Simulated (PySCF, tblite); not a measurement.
**C4H6ClGe radical: geometry, infrared bands and EPR parameters**

Wanted: the infrared bands and EPR parameters of C4H6ClGe radical (`ClC[C@H]1C=[CH][GeH]1`), by calculation.

The runs use tblite 0.8.0 and PySCF 2.14.0, with density-fitted response routines of our own; the level of theory stands in each step. All values are computed, except where a source is named. Atoms are numbered from 0 throughout.

## Step 1: The starting structure

12 atoms, charge 0, multiplicity 2; geometry from: force field or distance geometry start.

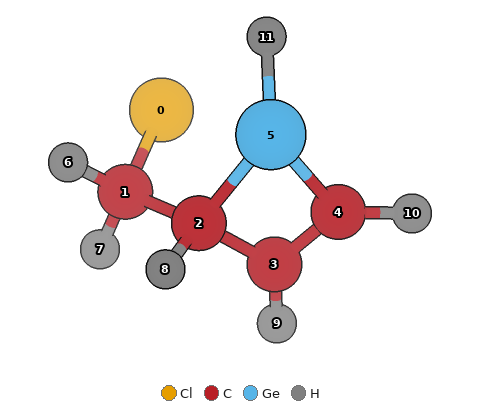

The starting geometry (chlorine amber, carbon red, germanium blue, hydrogen grey), atoms numbered; sticks join atoms by distance.

## Step 2: Optimising the geometry with GFN2-xTB

The job: settings as JSON, then the geometry in Å.

```
{"job": {"kind": "relax", "xc": "GFN2-xTB", "basis": "xTB"}, "charge": 0, "multiplicity": 2}
Cl     1.107800    -0.820600     1.806600
C      1.479200    -0.177900     0.194800
C      0.267500     0.338500    -0.541100
C     -0.756100    -0.654300    -0.773000
C     -1.750300    -0.103100    -0.162100
Ge    -0.905000     1.477600     0.399700
H      2.245800     0.612400     0.324100
H      1.931600    -1.012800    -0.374000
H      0.652500     0.827900    -1.506500
H     -0.696800    -1.647800    -1.295800
H     -2.804700    -0.448200    -0.033700
H     -0.770300     1.607600     1.935100
```

The run is started by

```bash
> OMP_NUM_THREADS=1 python probes_run.py task.json out
```

The driver reads the jobs from task.json and runs them one after another.

The program printed:

```text
step      E/eV     max force
  0    -488.80890    5.864
  1    -489.28834    3.634
  2    -489.46944    0.865
  3    -489.54393    0.996
  4    -489.65148    0.763
  5    -489.68533    0.536
  6    -489.70829    0.305
  7    -489.72274    0.272
  8    -489.73114    0.228
  9    -489.73553    0.155
 10    -489.73850    0.124
 11    -489.74092    0.138
 12    -489.74329    0.126
 13    -489.74540    0.128
 14    -489.74714    0.095
 15    -489.74857    0.095
 16    -489.74988    0.094
 17    -489.75129    0.100
 18    -489.75281    0.100
 19    -489.75419    0.092
 20    -489.75542    0.104
 21    -489.75670    0.110
 22    -489.75804    0.118
 23    -489.75918    0.099
 24    -489.76005    0.084
 25    -489.76082    0.100
 26    -489.76170    0.101
 27    -489.76282    0.111
 28    -489.76412    0.109
 29    -489.76554    0.096
 30    -489.76710    0.119
 31    -489.76882    0.111
 32    -489.77058    0.119
 33    -489.77224    0.134
 34    -489.77367    0.116
 35    -489.77481    0.081
 36    -489.77567    0.079
 37    -489.77629    0.073
 38    -489.77681    0.061
 39    -489.77738    0.070
 40    -489.77797    0.069
 41    -489.77843    0.056
 42    -489.77868    0.052
 43    -489.77882    0.043
 44    -489.77894    0.027
 45    -489.77905    0.022
 46    -489.77912    0.021
 47    -489.77916    0.022
 48    -489.77920    0.017
 49    -489.77923    0.015
 50    -489.77925    0.017
 51    -489.77928    0.018
 52    -489.77931    0.015
 53    -489.77934    0.015
 54    -489.77937    0.014
 55    -489.77941    0.019
 56    -489.77945    0.015
 57    -489.77947    0.012
 58    -489.77950    0.011
 59    -489.77952    0.017
 60    -489.77955    0.018
 61    -489.77957    0.013
 62    -489.77959    0.012
 63    -489.77960    0.011
 64    -489.77962    0.014
 65    -489.77963    0.011
 66    -489.77965    0.010
 67    -489.77966    0.012
 68    -489.77967    0.014
 69    -489.77970    0.019
 70    -489.77973    0.015
 71    -489.77975    0.017
 72    -489.77978    0.017
 73    -489.77980    0.015
 74    -489.77982    0.017
 75    -489.77984    0.011
 76    -489.77986    0.010
 77    -489.77987    0.006
```

Hardware: 1 thread of Arm Neoverse V1, shared host.

Along the way: (not every step is listed)

```
step  energy from step 0 (eV)  largest force (eV/Å)
   0                   0.0000                5.8638
   1                  -0.4794                3.6342
   2                  -0.6605                0.8648
   3                  -0.7350                0.9957
   4                  -0.8426                0.7634
   5                  -0.8764                0.5356
   6                  -0.8994                0.3053
   7                  -0.9138                0.2722
   8                  -0.9222                0.2280
  14                  -0.9382                0.0952
  20                  -0.9465                0.1041
  26                  -0.9528                0.1007
  32                  -0.9617                0.1186
  38                  -0.9679                0.0607
  44                  -0.9700                0.0266
  50                  -0.9703                0.0166
  56                  -0.9706                0.0147
  62                  -0.9707                0.0119
  68                  -0.9708                0.0136
  72                  -0.9709                0.0165
  73                  -0.9709                0.0149
  74                  -0.9709                0.0170
  75                  -0.9709                0.0112
  76                  -0.9710                0.0098
  77                  -0.9710                0.0064
```

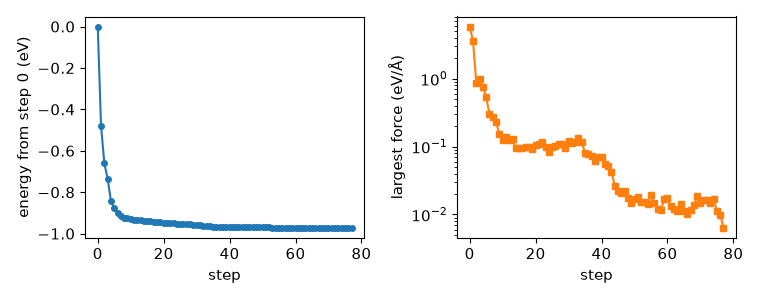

Energy and largest force along the relaxation.

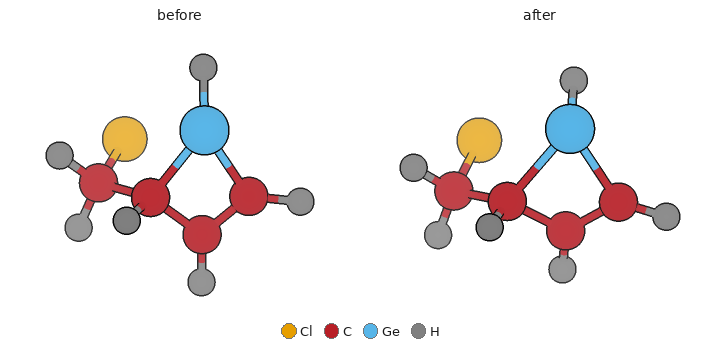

The geometry before (left) and after (right).

Distances of close pairs at the start and the end, largest changes first:

```
   bond  before (Å)  after (Å)  change (Å)
 C2–Ge5       1.886      2.113      +0.227
 C4–Ge5       1.879      2.004      +0.125
  C2–H8       1.149      1.092      -0.056
  C2–C3       1.445      1.488      +0.044
Ge5–H11       1.547      1.587      +0.041
 C4–H10       1.117      1.077      -0.040
  C3–C4       1.291      1.330      +0.039
  C3–H9       1.124      1.087      -0.037
```

The next job starts from the end point, and lists it.

## Step 3: Harmonic vibrations with GFN2-xTB

The job: settings as JSON, then the geometry in Å.

```
{"job": {"kind": "ir", "xc": "GFN2-xTB", "basis": "xTB"}, "charge": 0, "multiplicity": 2}
Cl     1.243671    -0.674341     1.787751
C      1.606491    -0.190638     0.110652
C      0.369436     0.358044    -0.540728
C     -0.793991    -0.567059    -0.618262
C     -1.940146     0.011510    -0.271930
Ge    -0.998844     1.625472     0.451772
H      2.398567     0.556869     0.161885
H      1.981269    -1.083753    -0.397458
H      0.628771     0.772471    -1.517588
H     -0.651345    -1.616178    -0.864742
H     -2.921190    -0.431319    -0.316542
H     -0.921491     1.238236     1.989163
```

The program printed:

```text
mode    cm-1     km/mol
  1      59.4      0.79
  2      89.3      1.20
  3     198.0      6.16
  4     228.1      0.25
  5     380.1     17.42
  6     454.7     13.77
  7     474.7      2.29
  8     513.5     65.97
  9     598.6     40.26
 10     642.9     12.04
 11     691.3      3.74
 12     747.3     16.63
 13     826.6     11.08
 14     869.3      6.74
 15     948.6     17.24
 16     977.2      9.52
 17    1046.4      7.86
 18    1092.6      2.97
 19    1151.2     10.96
 20    1178.9     15.42
 21    1223.2     11.57
 22    1276.0      9.26
 23    1429.5      2.87
 24    1507.9    698.51
 25    1581.9      4.77
 26    2921.7      8.93
 27    2923.3     39.32
 28    2948.2     29.37
 29    2973.8      6.84
 30    3077.0     47.19
```

Hardware: 1 thread of Arm Neoverse V1, shared host.

Which atoms move in the most intense modes:

```
cm⁻¹  km/mol                                atoms
 380    17.4           C2 34 %, Ge5 18 %, C3 17 %
 514    66.0                             H11 73 %
 599    40.3                    H11 47 %, C4 16 %
 949    17.2  H10 28 %, C2 16 %, H8 13 %, H7 12 %
1508   698.5                             H11 98 %
2923    39.3                     H8 77 %, H7 15 %
2948    29.4                              H9 92 %
3077    47.2                             H10 91 %
```

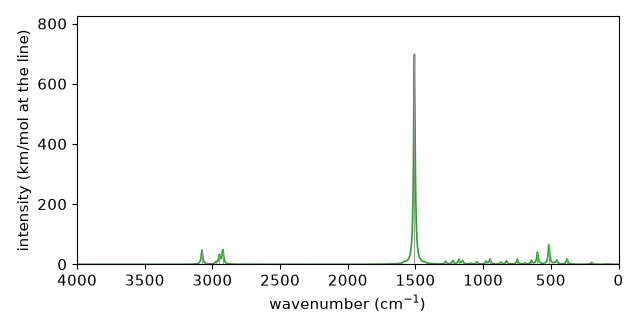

The infrared spectrum from these modes, unscaled. Lines are broadened to a width of 14 cm⁻¹ (Lorentzian).

## Step 4: g tensor and hyperfine couplings: B3LYP/def2-TZVP-core+pcH-1

Settings changed since step 3:

```diff
@@ -1,2 +1,2 @@
-{"job": {"kind": "ir", "xc": "GFN2-xTB", "basis": "xTB"}, "charge": 0, "multiplicity": 2}
+{"job": {"kind": "epr", "basis": "pcH-1"}, "charge": 0, "multiplicity": 2}
 Cl     1.243671    -0.674341     1.787751
```

Method: UKS B3LYP, def2-TZVP-core on Ge, pcH-1 on C Cl H, non-relativistic, mean-field spin-orbit, GIAO.

The program printed:

```text
UKS, coarse grid
  cycle   1  E = -2693.11376880  |g| = 1.34e+00
  cycle   2  E = -2692.96334894  |g| = 9.92e-01
  cycle   3  E = -2693.13106542  |g| = 4.77e-01
  cycle   4  E = -2693.21568002  |g| = 9.35e-02
  cycle   5  E = -2693.22017476  |g| = 3.09e-02
  cycle   6  E = -2693.22055239  |g| = 1.52e-02
  cycle   7  E = -2693.22067104  |g| = 3.22e-03
  cycle   8  E = -2693.22067845  |g| = 1.33e-03
  cycle   9  E = -2693.22068207  |g| = 7.10e-04
UKS, final grid
  cycle   1  E = -2693.22069018  |g| = 8.64e-04
  cycle   2  E = -2693.22068972  |g| = 1.32e-03
  cycle   3  E = -2693.22069059  |g| = 8.46e-05
  cycle   4  E = -2693.22069060  |g| = 8.05e-05
  cycle   5  E = -2693.22069061  |g| = 4.36e-05
  cycle   6  E = -2693.22069061  |g| = 1.93e-05
E = -2693.22069061 Eh   <S^2> = 0.7529 (exact 0.7500)
g shifts (ppm)      1          2          3
  rmc          -156       -156       -156
  gc             -8         -4         -3
  oz_so       -6122       2442      12995
  total       -6278       2288      12839
hyperfine (MHz)  atom isotope    a_iso     a_fc   dipolar eigenvalues
    0  35Cl       5.58       5.66     -1.73     -1.62      3.36
    1   13C      -6.54      -6.55     -0.52     -0.32      0.84
    2   13C      30.94      30.69    -14.12    -13.48     27.60
    3   13C      23.04      23.19     -7.22     -4.43     11.65
    4   13C      24.48      24.08    -13.45    -10.85     24.29
    5  73Ge    -174.72    -177.18    -55.14     27.00     28.14
    6    1H       8.84       8.84     -1.65     -1.27      2.92
    7    1H      14.82      14.82     -1.36     -0.99      2.35
    8    1H      -7.12      -7.16     -6.28     -1.26      7.54
    9    1H      70.58      70.58     -3.38     -2.14      5.52
   10    1H      -2.38      -2.41     -6.04     -1.47      7.51
   11    1H     177.49     177.43     -5.07     -1.18      6.25
```

Wall time 3.2 min (1 thread of Arm Neoverse V1, shared host); peak memory 1.1 GiB.

Principal g values 1.99604, 2.00461, 2.01516; g(iso) = 2.00527, against 2.00232 for a free electron.

Hyperfine couplings, nucleus by nucleus at this fixed geometry (no averaging over rotations):

```
nuclei  isotope  a(iso) (MHz)  a(iso) (G, at g = 2.0023)  largest dipolar term (MHz)
   H11       1H         177.5                       63.3                         6.2
   Ge5     73Ge        -174.7                      -62.3                       -55.1
    H9       1H          70.6                       25.2                         5.5
    C2      13C          30.9                       11.0                        27.6
    C4      13C          24.5                        8.7                        24.3
    C3      13C          23.0                        8.2                        11.6
    H7       1H          14.8                        5.3                         2.3
    H6       1H           8.8                        3.2                         2.9
    H8       1H          -7.1                       -2.5                         7.5
    C1      13C          -6.5                       -2.3                         0.8
   Cl0     35Cl           5.6                        2.0                         3.4
   H10       1H          -2.4                       -0.8                         7.5
```

Mulliken spin populations:

```
atom  value (e)
 Cl0       0.01
  C1      -0.01
  C2       0.13
  C3       0.03
  C4       0.10
 Ge5       0.61
  H6       0.00
  H7       0.01
  H8       0.00
  H9       0.03
 H10       0.00
 H11       0.09
```

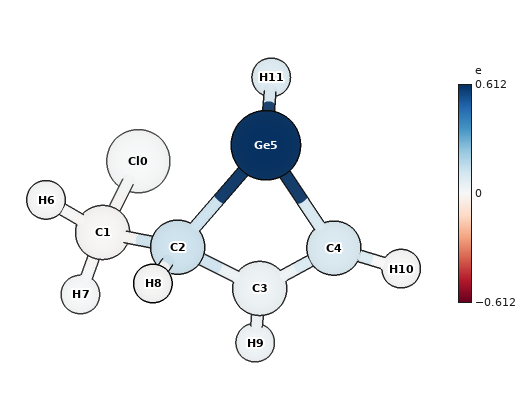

Mulliken spin populations, as colours on the atoms.

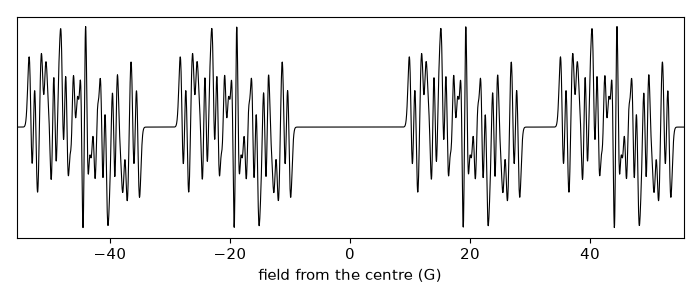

First-order isotropic spectrum (first derivative, main isotopes with spin only, couplings over 0.8 MHz, Gaussian width 0.3 G; couplings of the frozen geometry, rotation of groups not averaged beyond the rows shown).

Orbitals, density, ELF and potential are computed afterwards from the orbital file.

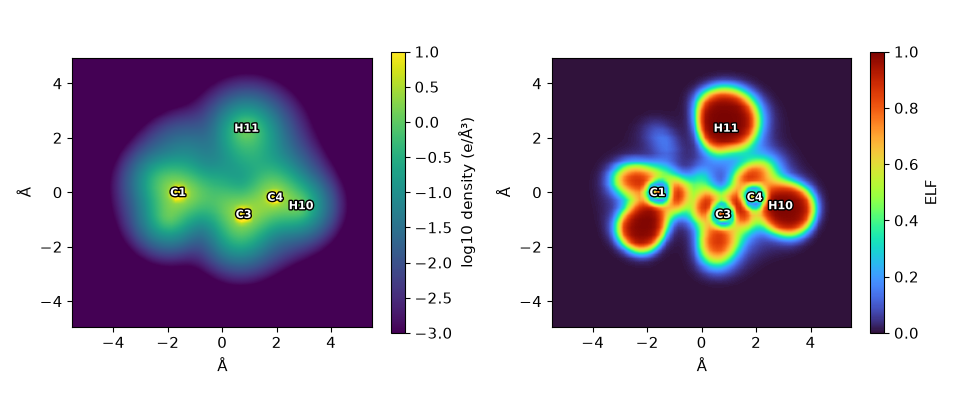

Density (left) and ELF (right) in a plane through or near 5 of the atoms.

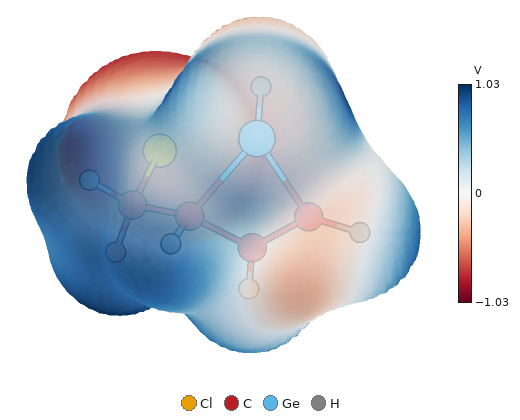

Electrostatic potential on the surface of density 0.002 e/bohr³; red is low, blue high. It runs from -0.79 V near Cl0 to 1.03 V near H7.

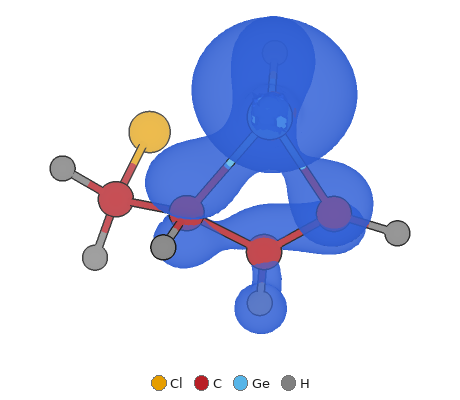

Spin density at ±0.02 e/Å³ (alpha excess blue, beta excess red).

## Step 5: Summary of results

```
                                 quantity                  value
strongest single infrared mode (GFN2-xTB)  1508 cm⁻¹, 699 km/mol
             zero-point energy (GFN2-xTB)          50.1 kcal/mol
                           g(iso) (B3LYP)                2.00527
                                     ⟨S²⟩     0.753 (exact 0.75)
                           largest a(iso)   1H on H11, 177.5 MHz
    surface potential, least and greatest     -0.79 V and 1.03 V
```

In words: The optimisation took 77 steps and gained 0.971 eV; among the close pairs (by a distance rule), C2–Ge5 changed most, from 1.886 to 2.113 Å. No mode is imaginary among the 30: a minimum at this level. The strongest single mode, at 1508 cm⁻¹, moves mainly H11. GFN2-xTB is a fitted tight-binding method: band positions and strengths are rough. Its intensities can rank the bands wrongly. Ge5 carries the largest spin population, 0.61 e. The isotropic g lies 2.9 ppt above the free-electron value. The hyperfine terms hold no scalar relativity, which the heavier nuclei need.
